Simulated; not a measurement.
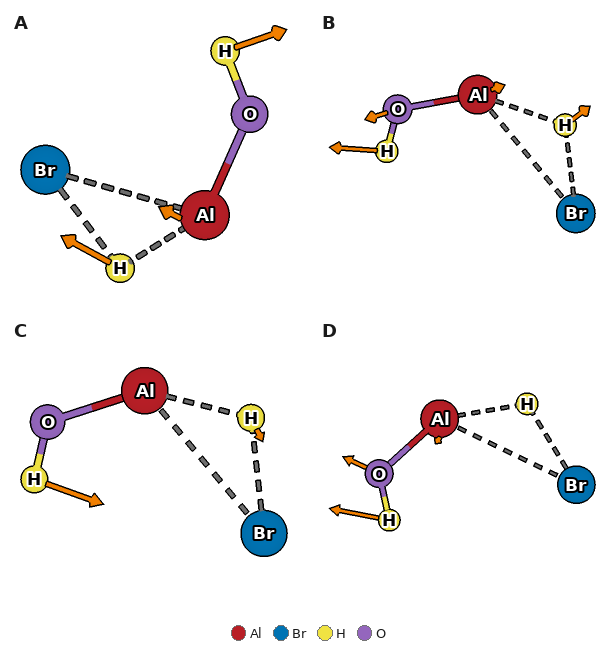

4 normal modes of one molecule or complex, as arrows. Broken sticks mark bonds that form or break. Harmonic vibrations computed with RKS PBE0-D4/def2-TZVP at a stationary point of the same level. It is a saddle point of order 1.

### Match the panels to the wavenumbers 102 cm⁻¹, 317 cm⁻¹, 560 cm⁻¹, 872 cm⁻¹.

A: 317 cm⁻¹
B: 872 cm⁻¹
C: 560 cm⁻¹
D: 102 cm⁻¹

The PBE0-D4/def2-TZVP vibrational analysis behind this (5 atoms in its input) took 43 s on 2 threads (processor not recorded). The program was a development build.
